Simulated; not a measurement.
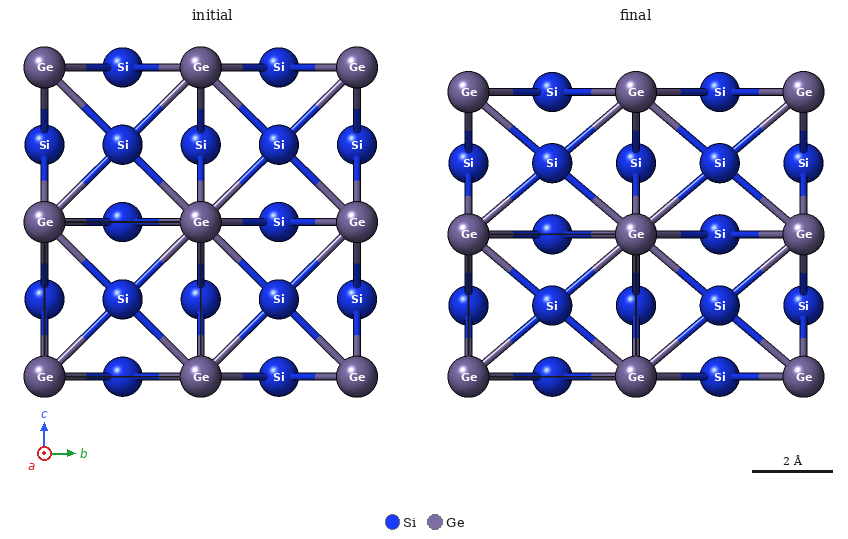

The structure of crystalline Si3Ge (a generated structure, set up in P4/mmm) (coarse preliminary run) before (left) and after (right) a relaxation, at one scale.

Style: ball-and-stick. Shown: the cell of the calculation, repeated 1 × 2 × 2 with one cell outlined, along the a axis.

Computed with an electronic-structure code, DFT PBE, scalar-relativistic, plane waves, PAW. Set-up: plane-wave cutoff 420 eV; k-point mesh 4 × 4 × 4; occupations gaussian; smearing width 0.1 eV; no spin polarisation; cell and atoms relaxed; force threshold 0.04 eV/Å; at most 70 steps.

Question: Describe what moved and what it gained.

Answer: The atoms keep their places relative to the cell (all moves are under 0.005 Å). Cell: a = b 3.950 → 4.235 Å (+7.2 %), c 3.910 → 3.599 Å (−8.0 %). Volume +5.8 %. Some distances before and after: Ge–Si 2.793 → 2.995 Å. Bond angles that change, for instance: Ge–Si–Ge 89.4° → 80.7°, Ge–Si–Ge 90.6° → 99.3°. The space group stays P4/mmm (No. 123). Over 6 accepted moves (8 points after the start) the energy falls by 54.2 meV per atom. All forces vanish by symmetry, so only the cell relaxes. Pressure: 5.15 GPa at the start and −0.02 GPa at the end. The line search rejected the trial step at point 6 of the run, counted from 0. At 1 point the geometry stayed and the basis and grid were re-selected for the new cell (energy shift of 0.7 meV per atom at most each time). The run took 16 s on 1 thread of Arm Neoverse V1 (shared host), peak memory 0.31 GiB.

Limits of the set-up: the k-point mesh may be coarse for a cell with partly filled bands.
